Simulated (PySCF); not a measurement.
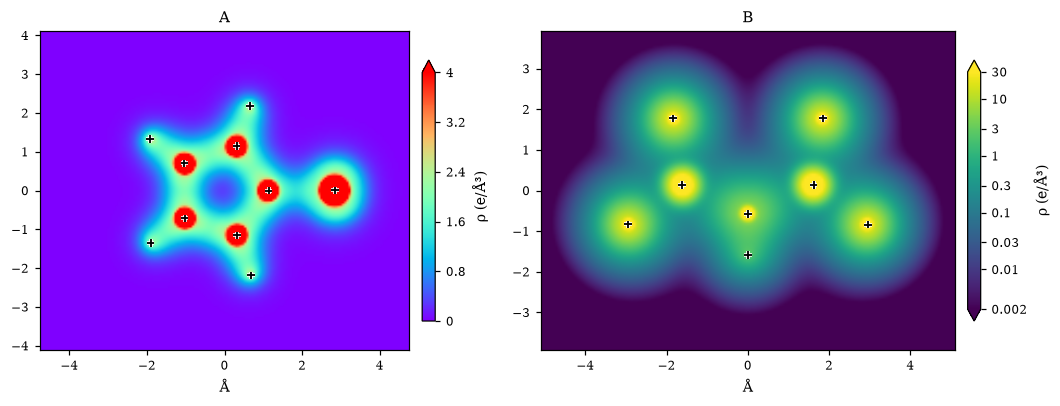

The electron density of 2 systems, each on a plane through atoms (crosses mark nuclei in the plane).

Level of theory: PySCF 2.14.0, B3LYP/def2-SVPD, SCF density, gas phase, scalar-relativistic core potentials on the heavy atoms.

System 1: Al$_{2}$F$_{4}$HN, the molecular plane. Geometry: PBE0-D3(BJ)/def2-SVP.

```xyz
8

Al    0.5074   -0.7938   -1.3491
F     0.0734   -0.9327   -2.9381
F     1.8252   -1.6318   -0.8154
N    -0.4369    0.2286   -0.2578
Al   -0.2476    0.6537    1.4493
F     1.0349    0.1115    2.3347
F    -1.3670    1.6191    2.1892
H    -1.2510    0.6597   -0.6966
```

System 2: C$_{5}$H$_{4}$Cl$_{4}$Hf (Hf(C5H4Cl)Cl3), the plane of atoms Cl3, C2 and C7. Geometry: PBE0-D3(BJ)/def2-SVP; core potentials replace the inner electrons of Hf.

```tsv
atom	x (Å)	y (Å)	z (Å)
Hf	0.0738	0.0294	-1.3554
C	0.5295	-0.9860	0.8950
Cl	1.4067	-2.4581	0.9462
C	-0.8774	-0.8740	0.7806
C	-1.1835	0.5081	0.7398
C	0.0290	1.2356	0.8233
C	1.0982	0.3112	0.9150
H	-1.5767	-1.7059	0.7274
H	-2.1799	0.9369	0.6378
H	0.1258	2.3206	0.7983
H	2.1602	0.5381	0.9837
Cl	2.2940	0.0444	-2.1335
Cl	-0.9557	1.8866	-2.3623
Cl	-0.9633	-1.8307	-2.3527
```

> Which map belongs to which system?

Panel A is system 2, C$_{5}$H$_{4}$Cl$_{4}$Hf: the plane holds C, Cl and H. C–C (1.42 Å): the density is about 2 e/Å³ at the midpoint. Panel B is system 1, Al$_{2}$F$_{4}$HN: the plane holds Al, F, N and H. Al–F (1.65 Å): the density is about 0.84 e/Å³ at the midpoint.

Run times: of two timed runs behind this (TDDFT B3LYP/def2-SVPD; inputs of 8 to 14 atoms), the shorter took 52 s of wall time and the longer 7.6 min, on one thread of Arm Neoverse V1. The hosts were shared with other jobs.
